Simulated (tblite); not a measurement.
## Run report: C6H12N2Si, geometry relaxation (part 1 of 4)

- system: C6H12N2Si, SMILES C=CN([SiH3])[C@@H](C)CC#N
- method: GFN2-xTB geometry optimisation, gas phase (tblite 0.8.0)

It belongs to a series of runs on one base structure; here: H on C replaced by CH2CN.

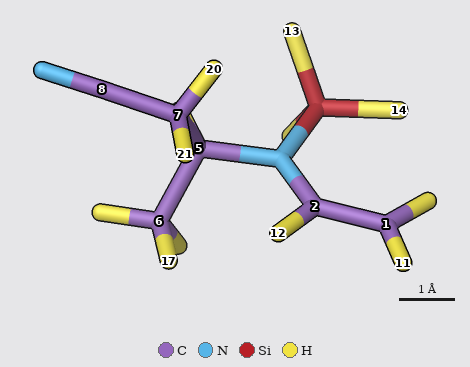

**Figure 1.** The structure as given in the input (stick view, seen at a tilt; atoms are numbered from 1 in the order of the input). Bond lengths as drawn: C–C 1.35 to 1.55 Å, C–H 1.07 to 1.11 Å, C–N 1.16 to 1.51 Å, H–Si 1.47 to 1.49 Å and N–Si 1.74 Å.

## The input
```
{"job": {"kind": "relax", "xc": "GFN2-xTB", "basis": "xTB"}, "charge": 0, "multiplicity": 1}
C      2.692700    -1.113900     0.413200
C      1.377500    -0.895000     0.184000
N      0.707700     0.247200    -0.202400
Si     1.369800     1.809200    -0.588500
C     -0.797800     0.220400    -0.369000
C     -1.193000    -0.788100    -1.472700
C     -1.489900    -0.069900     0.966700
C     -2.927300     0.191200     0.899300
N     -4.068400     0.388300     0.826100
H      3.432600    -0.341900     0.303100
H      3.030900    -2.093200     0.721000
H      0.721900    -1.759100     0.344500
H      0.589800     2.797400     0.208900
H      2.808900     1.859200    -0.214500
H      1.165500     2.040600    -2.027000
H     -1.175200     1.196600    -0.716000
H     -0.991200    -1.817500    -1.163000
H     -0.628900    -0.603400    -2.392100
H     -2.254400    -0.707900    -1.703100
H     -1.053700     0.561700     1.761600
H     -1.326300    -1.105200     1.281600
```

The first line tells a small driver script what to run in tblite; the rest is the geometry in Å.

Run on 1 CPU thread, shared host.

Launched with:
```bash
OMP_NUM_THREADS=1 python <driver script> task.json out
```

## Log
```
step      E/eV     max force
  0    -721.09434    2.195
  1    -721.09006    5.753
  2    -721.18756    1.722
  3    -721.21708    1.291
  4    -721.24303    0.541
  5    -721.27187    0.475
  6    -721.28077    0.272
  7    -721.28747    0.242
  8    -721.29196    0.203
  9    -721.29560    0.148
 10    -721.29772    0.111
 11    -721.29973    0.118
 12    -721.30172    0.148
 13    -721.30336    0.120
 14    -721.30446    0.065
 15    -721.30531    0.070
 16    -721.30618    0.089
 17    -721.30697    0.088
 18    -721.30750    0.056
 19    -721.30785    0.042
 20    -721.30813    0.047
 21    -721.30844    0.061
 22    -721.30874    0.058
 23    -721.30900    0.037
 24    -721.30922    0.037
 25    -721.30939    0.032
 26    -721.30953    0.030
 27    -721.30965    0.024
 28    -721.30978    0.023
 29    -721.30995    0.032
 30    -721.31016    0.040
 31    -721.31038    0.034
 32    -721.31054    0.024
 33    -721.31065    0.025
 34    -721.31074    0.030
 35    -721.31085    0.029
 36    -721.31096    0.035
 37    -721.31107    0.032
 38    -721.31121    0.032
 39    -721.31140    0.042
 40    -721.31165    0.040
 41    -721.31188    0.033
 42    -721.31205    0.030
 43    -721.31221    0.032
 44    -721.31245    0.043
 45    -721.31286    0.065
 46    -721.31345    0.071
 47    -721.31411    0.067
 48    -721.31478    0.069
 49    -721.31554    0.071
 50    -721.31654    0.096
 51    -721.31775    0.112
 52    -721.31885    0.087
 53    -721.31912    0.084
 54    -721.31988    0.136
 55    -721.32049    0.071
 56    -721.32132    0.047
 57    -721.32216    0.068
 58    -721.32287    0.099
 59    -721.32373    0.102
 60    -721.32477    0.086
 61    -721.32610    0.060
 62    -721.32750    0.087
 63    -721.32839    0.107
 64    -721.32958    0.075
 65    -721.33044    0.070
 66    -721.33228    0.076
 67    -721.33384    0.095
 68    -721.33554    0.097
 69    -721.33695    0.089
 70    -721.33842    0.080
 71    -721.34005    0.125
 72    -721.34169    0.113
 73    -721.34337    0.094
 74    -721.34475    0.092
 75    -721.34636    0.095
 76    -721.34854    0.109
 77    -721.35114    0.113
 78    -721.35330    0.094
 79    -721.35484    0.116
 80    -721.35617    0.071
 81    -721.35710    0.059
 82    -721.35778    0.048
 83    -721.35820    0.039
 84    -721.35887    0.040
 85    -721.35938    0.052
 86    -721.35979    0.051
 87    -721.36008    0.036
 88    -721.36037    0.041
 89    -721.36066    0.049
 90    -721.36099    0.052
 91    -721.36138    0.046
 92    -721.36184    0.055
 93    -721.36228    0.056
 94    -721.36268    0.045
 95    -721.36305    0.039
 96    -721.36343    0.034
 97    -721.36376    0.037
 98    -721.36402    0.046
 99    -721.36424    0.040
100    -721.36451    0.035
101    -721.36480    0.036
102    -721.36504    0.029
103    -721.36517    0.030
104    -721.36527    0.026
105    -721.36537    0.109
106    -721.36549    0.057
107    -721.36561    0.025
108    -721.36572    0.019
109    -721.36577    0.021
110    -721.36593    0.020
111    -721.36611    0.025
112    -721.36627    0.027
113    -721.36645    0.032
114    -721.36670    0.040
115    -721.36704    0.043
116    -721.36738    0.037
117    -721.36770    0.032
118    -721.36803    0.037
119    -721.36836    0.041
120    -721.36868    0.037
121    -721.36896    0.042
122    -721.36922    0.038
123    -721.36951    0.046
124    -721.36981    0.040
125    -721.37010    0.052
126    -721.37035    0.057
127    -721.37055    0.035
128    -721.37076    0.031
129    -721.37097    0.041
130    -721.37118    0.033
131    -721.37136    0.027
132    -721.37156    0.035
133    -721.37175    0.036
134    -721.37190    0.033
135    -721.37202    0.022
136    -721.37216    0.029
137    -721.37240    0.044
138    -721.37259    0.043
139    -721.37281    0.032
140    -721.37300    0.033
141    -721.37325    0.042
142    -721.37353    0.071
143    -721.37372    0.048
144    -721.37398    0.031
145    -721.37409    0.019
146    -721.37417    0.019
147    -721.37422    0.017
148    -721.37427    0.013
149    -721.37431    0.013
150    -721.37436    0.012
151    -721.37440    0.012
152    -721.37444    0.015
153    -721.37447    0.013
154    -721.37449    0.009
```

## Trajectory as extended XYZ (Å, eV, eV/Å), 39 of the 155 frames kept, from step=0 to step=154
```
21
Properties=species:S:1:pos:R:3:forces:R:3 step=0 energy=-721.09434
C     2.6927   -1.1139    0.4132   -1.3410   0.4680  -0.2960
C     1.3775   -0.8950    0.1840    0.5760  -0.8310   0.3840
N     0.7077    0.2472   -0.2024   -1.1640   0.6020  -0.1600
Si    1.3698    1.8092   -0.5885    0.4360   0.1640   0.3000
C    -0.7978    0.2204   -0.3690    0.9270  -0.7020  -0.5150
C    -1.1930   -0.7881   -1.4727    0.1450  -0.0870   0.2250
C    -1.4899   -0.0699    0.9667   -0.4470   0.1130   0.4370
C    -2.9273    0.1912    0.8993   -1.2540   0.1210  -0.1410
N    -4.0684    0.3883    0.8261    2.1640  -0.3400   0.1370
H     3.4326   -0.3419    0.3031   -0.0100  -0.0650  -0.0150
H     3.0309   -2.0932    0.7210   -0.1250   0.2660  -0.0870
H     0.7219   -1.7591    0.3445    0.1160   0.3050  -0.0990
H     0.5898    2.7974    0.2089    0.2330  -0.2100  -0.2060
H     2.8089    1.8592   -0.2145   -0.5670  -0.0130  -0.1560
H     1.1655    2.0406   -2.0270    0.0500   0.0310   0.0860
H    -1.1752    1.1966   -0.7160    0.6100  -0.0770   0.1480
H    -0.9912   -1.8175   -1.1630   -0.0200   0.1710  -0.0140
H    -0.6289   -0.6034   -2.3921   -0.0620   0.0910   0.2730
H    -2.2544   -0.7079   -1.7031    0.0320   0.0530   0.0990
H    -1.0537    0.5617    1.7616   -0.1700  -0.0230  -0.2980
H    -1.3263   -1.1052    1.2816   -0.1290  -0.0370  -0.1030
21
Properties=species:S:1:pos:R:3:forces:R:3 step=4 energy=-721.24303
C     2.6661   -1.0995    0.4063   -0.4770   0.2280  -0.1130
C     1.3621   -0.8953    0.1865    0.1230  -0.1250   0.0930
N     0.6829    0.2553   -0.2008   -0.0920   0.1830  -0.0020
Si    1.3787    1.8115   -0.5796   -0.0870  -0.1130  -0.0130
C    -0.7764    0.2005   -0.3784    0.0380  -0.1490   0.0830
C    -1.1899   -0.7937   -1.4674    0.0340  -0.0480   0.0680
C    -1.4962   -0.0726    0.9720    0.1440  -0.0550  -0.0740
C    -2.9146    0.1845    0.8968    0.1350  -0.0690  -0.0570
N    -4.0391    0.3851    0.8274    0.1650  -0.0080  -0.0030
H     3.4257   -0.3456    0.3015   -0.1110   0.0520  -0.0510
H     3.0202   -2.0732    0.7143   -0.1780   0.1720  -0.0690
H     0.7189   -1.7542    0.3413   -0.1240   0.0510  -0.0410
H     0.6016    2.7892    0.1998    0.0890  -0.0110  -0.0400
H     2.7881    1.8578   -0.2199   -0.0560  -0.0310  -0.0040
H     1.1698    2.0427   -2.0195    0.0640   0.0250   0.0950
H    -1.1385    1.1863   -0.7082    0.4000  -0.0410   0.0360
H    -0.9911   -1.8161   -1.1624    0.0140  -0.0990   0.0180
H    -0.6304   -0.5988   -2.3802    0.0340   0.0500   0.0520
H    -2.2504   -0.7045   -1.6954    0.0070   0.0460   0.1130
H    -1.0611    0.5649    1.7499   -0.0430   0.0620  -0.0980
H    -1.3351   -1.1073    1.2779   -0.0780  -0.1210   0.0070
21
Properties=species:S:1:pos:R:3:forces:R:3 step=8 energy=-721.29196
C     2.6355   -1.0751    0.3975   -0.0940  -0.0210  -0.0030
C     1.3361   -0.8916    0.1897    0.1220  -0.0420   0.0230
N     0.6748    0.2591   -0.1931    0.0100   0.0100  -0.0180
Si    1.3725    1.8012   -0.5796    0.0740   0.0610   0.0430
C    -0.7660    0.1845   -0.3726    0.0310   0.0320  -0.0280
C    -1.1841   -0.8047   -1.4587    0.0130   0.0000  -0.0010
C    -1.4789   -0.0885    0.9684   -0.0350  -0.0200   0.0300
C    -2.8899    0.1723    0.8845   -0.1830   0.0170  -0.0270
N    -4.0131    0.3842    0.8258    0.1460  -0.0230  -0.0330
H     3.3985   -0.3298    0.2897   -0.1020   0.1640  -0.0630
H     2.9857   -2.0425    0.7016   -0.0030  -0.1040   0.0270
H     0.6908   -1.7477    0.3349   -0.1000   0.0060   0.0050
H     0.6159    2.7907    0.1946    0.0050   0.0380   0.0200
H     2.7780    1.8504   -0.2202    0.0180  -0.0430   0.0190
H     1.1809    2.0483   -2.0096    0.0150   0.0140  -0.0730
H    -1.0746    1.1811   -0.7030   -0.0730   0.0350  -0.0180
H    -0.9893   -1.8327   -1.1610   -0.0050   0.0030  -0.0270
H    -0.6254   -0.5921   -2.3683   -0.0020  -0.0430   0.0160
H    -2.2464   -0.6975   -1.6728    0.0290  -0.0210   0.0600
H    -1.0645    0.5743    1.7338    0.0640  -0.0520   0.0170
H    -1.3454   -1.1270    1.2801    0.0700  -0.0110   0.0300
21
Properties=species:S:1:pos:R:3:forces:R:3 step=12 energy=-721.30172
C     2.6285   -1.0768    0.3978    0.0170  -0.0120  -0.0010
C     1.3314   -0.8955    0.1912   -0.1320   0.0290  -0.0220
N     0.6794    0.2627   -0.1944   -0.0100   0.0270  -0.0040
Si    1.3794    1.8084   -0.5777   -0.0220  -0.0190  -0.0400
C    -0.7612    0.1872   -0.3728   -0.0130  -0.0080   0.0140
C    -1.1794   -0.8066   -1.4549    0.0010  -0.0010   0.0060
C    -1.4767   -0.0945    0.9699    0.0400   0.0150  -0.0140
C    -2.8888    0.1667    0.8797    0.1420  -0.0280   0.0320
N    -4.0086    0.3849    0.8153   -0.0860   0.0100  -0.0490
H     3.3650   -0.3015    0.2757   -0.0760  -0.0930   0.0100
H     2.9784   -2.0484    0.7022    0.0510   0.0920  -0.0150
H     0.6682   -1.7413    0.3345    0.0210   0.0370   0.0070
H     0.6212    2.7994    0.1975    0.0370   0.0050  -0.0100
H     2.7840    1.8401   -0.2147    0.0240  -0.0070   0.0150
H     1.1884    2.0519   -2.0159    0.0360   0.0040   0.0610
H    -1.0763    1.1839   -0.7044   -0.0420  -0.0410   0.0170
H    -0.9886   -1.8368   -1.1644    0.0270   0.0000   0.0340
H    -0.6239   -0.5992   -2.3660   -0.0060  -0.0060  -0.0310
H    -2.2424   -0.6999   -1.6567   -0.0220  -0.0030  -0.0050
H    -1.0534    0.5644    1.7342   -0.0030  -0.0210   0.0220
H    -1.3336   -1.1320    1.2856    0.0180   0.0220  -0.0270
21
Properties=species:S:1:pos:R:3:forces:R:3 step=16 energy=-721.30618
C     2.6139   -1.0777    0.3953   -0.0370   0.0280  -0.0140
C     1.3172   -0.8927    0.1901    0.0500  -0.0180   0.0160
N     0.6764    0.2691   -0.1962   -0.0310  -0.0140  -0.0090
Si    1.3838    1.8097   -0.5784    0.0270  -0.0040   0.0420
C    -0.7614    0.1877   -0.3729   -0.0320   0.0180  -0.0150
C    -1.1777   -0.8090   -1.4532   -0.0170  -0.0070  -0.0030
C    -1.4696   -0.0963    0.9709   -0.0040  -0.0120   0.0300
C    -2.8812    0.1626    0.8812   -0.0630   0.0190  -0.0120
N    -4.0010    0.3828    0.8009    0.0830  -0.0280  -0.0130
H     3.3381   -0.2985    0.2688    0.0740   0.0420  -0.0130
H     2.9843   -2.0379    0.7008   -0.0100  -0.0240   0.0090
H     0.6547   -1.7345    0.3364   -0.0540  -0.0290   0.0110
H     0.6324    2.8050    0.1964    0.0230   0.0100  -0.0030
H     2.7888    1.8329   -0.2097   -0.0050  -0.0020   0.0050
H     1.1997    2.0555   -2.0117    0.0220   0.0150  -0.0300
H    -1.0861    1.1796   -0.7027   -0.0370   0.0350  -0.0150
H    -0.9828   -1.8380   -1.1593    0.0110   0.0100   0.0180
H    -0.6258   -0.6042   -2.3684   -0.0260   0.0010   0.0110
H    -2.2426   -0.7028   -1.6489    0.0020  -0.0250  -0.0180
H    -1.0468    0.5565    1.7395    0.0140   0.0180   0.0160
H    -1.3232   -1.1328    1.2829    0.0100  -0.0350  -0.0130
21
Properties=species:S:1:pos:R:3:forces:R:3 step=20 energy=-721.30813
C     2.6093   -1.0745    0.3930    0.0270   0.0030   0.0030
C     1.3115   -0.8936    0.1909   -0.0160   0.0190  -0.0080
N     0.6713    0.2697   -0.1990    0.0120   0.0040  -0.0100
Si    1.3880    1.8085   -0.5755   -0.0090  -0.0030  -0.0210
C    -0.7674    0.1912   -0.3740    0.0080  -0.0020   0.0090
C    -1.1804   -0.8104   -1.4519   -0.0120   0.0090   0.0120
C    -1.4662   -0.0980    0.9752   -0.0010   0.0020  -0.0140
C    -2.8769    0.1611    0.8819    0.0260  -0.0230   0.0110
N    -3.9953    0.3789    0.7902   -0.0410   0.0030  -0.0120
H     3.3362   -0.2946    0.2638   -0.0100  -0.0180  -0.0100
H     2.9845   -2.0337    0.7010   -0.0380   0.0130  -0.0040
H     0.6432   -1.7336    0.3395    0.0400   0.0230   0.0070
H     0.6420    2.8099    0.1959    0.0120   0.0050   0.0030
H     2.7923    1.8293   -0.2055    0.0030  -0.0050   0.0100
H     1.2103    2.0595   -2.0116    0.0240   0.0000   0.0180
H    -1.0987    1.1827   -0.7039    0.0110  -0.0090   0.0100
H    -0.9779   -1.8363   -1.1530   -0.0040   0.0080   0.0040
H    -0.6314   -0.6063   -2.3686   -0.0060   0.0070   0.0100
H    -2.2448   -0.7100   -1.6499   -0.0230  -0.0310  -0.0040
H    -1.0418    0.5546    1.7446    0.0010  -0.0180  -0.0140
H    -1.3168   -1.1376    1.2788   -0.0050   0.0130  -0.0010
21
Properties=species:S:1:pos:R:3:forces:R:3 step=24 energy=-721.30922
C     2.6077   -1.0703    0.3911   -0.0180  -0.0040  -0.0070
C     1.3097   -0.8890    0.1900    0.0170   0.0130  -0.0050
N     0.6691    0.2715   -0.2038   -0.0130   0.0120  -0.0060
Si    1.3906    1.8083   -0.5758    0.0130   0.0150   0.0100
C    -0.7703    0.1928   -0.3739   -0.0110  -0.0030  -0.0130
C    -1.1856   -0.8100   -1.4490    0.0030  -0.0190  -0.0150
C    -1.4651   -0.0995    0.9753   -0.0090  -0.0060   0.0090
C    -2.8762    0.1565    0.8834   -0.0280   0.0120  -0.0210
N    -3.9939    0.3753    0.7814    0.0070  -0.0140   0.0110
H     3.3362   -0.2941    0.2574    0.0110  -0.0070  -0.0090
H     2.9747   -2.0308    0.7012    0.0060  -0.0120   0.0100
H     0.6443   -1.7291    0.3438    0.0080   0.0030   0.0080
H     0.6517    2.8139    0.1960   -0.0040   0.0060   0.0060
H     2.7936    1.8254   -0.2002    0.0050  -0.0080   0.0110
H     1.2236    2.0625   -2.0098    0.0100   0.0040  -0.0270
H    -1.1026    1.1835   -0.7022    0.0040   0.0150   0.0030
H    -0.9759   -1.8333   -1.1477    0.0030  -0.0190   0.0050
H    -0.6373   -0.6054   -2.3655   -0.0030   0.0070  -0.0160
H    -2.2511   -0.7226   -1.6505    0.0010   0.0100   0.0290
H    -1.0381    0.5501    1.7445   -0.0020   0.0070   0.0110
H    -1.3142   -1.1389    1.2761    0.0000  -0.0140   0.0050
21
Properties=species:S:1:pos:R:3:forces:R:3 step=28 energy=-721.30978
C     2.6070   -1.0694    0.3892    0.0180   0.0010  -0.0040
C     1.3098   -0.8843    0.1884   -0.0110  -0.0070   0.0030
N     0.6671    0.2748   -0.2075    0.0180  -0.0010   0.0050
Si    1.3935    1.8112   -0.5759   -0.0060  -0.0030  -0.0130
C    -0.7728    0.1932   -0.3752    0.0180   0.0040   0.0100
C    -1.1873   -0.8123   -1.4493    0.0060   0.0120   0.0160
C    -1.4663   -0.1008    0.9758    0.0020   0.0040  -0.0120
C    -2.8777    0.1553    0.8810    0.0190  -0.0100   0.0080
N    -3.9958    0.3712    0.7793   -0.0140  -0.0040   0.0030
H     3.3387   -0.2964    0.2523    0.0110  -0.0130  -0.0070
H     2.9705   -2.0308    0.7033   -0.0010   0.0140  -0.0010
H     0.6469   -1.7253    0.3476   -0.0170   0.0100   0.0010
H     0.6554    2.8171    0.1971   -0.0020   0.0020  -0.0060
H     2.7955    1.8216   -0.1948   -0.0040  -0.0040   0.0080
H     1.2326    2.0648   -2.0128    0.0110   0.0040   0.0120
H    -1.1043    1.1858   -0.7010   -0.0090  -0.0140  -0.0070
H    -0.9744   -1.8348   -1.1452    0.0070   0.0070  -0.0150
H    -0.6416   -0.6043   -2.3671   -0.0180  -0.0130  -0.0020
H    -2.2541   -0.7272   -1.6449    0.0050   0.0050   0.0120
H    -1.0379    0.5484    1.7456   -0.0200  -0.0030  -0.0080
H    -1.3136   -1.1409    1.2757   -0.0130   0.0100  -0.0040
```

Cost: the GFN2-xTB geometry optimisation behind this (21 atoms in its input) took 1.3 s on one thread of Intel Xeon 6975P-C, with a peak memory of 0.18 GiB. The machine was shared with other jobs, which can slow a run.
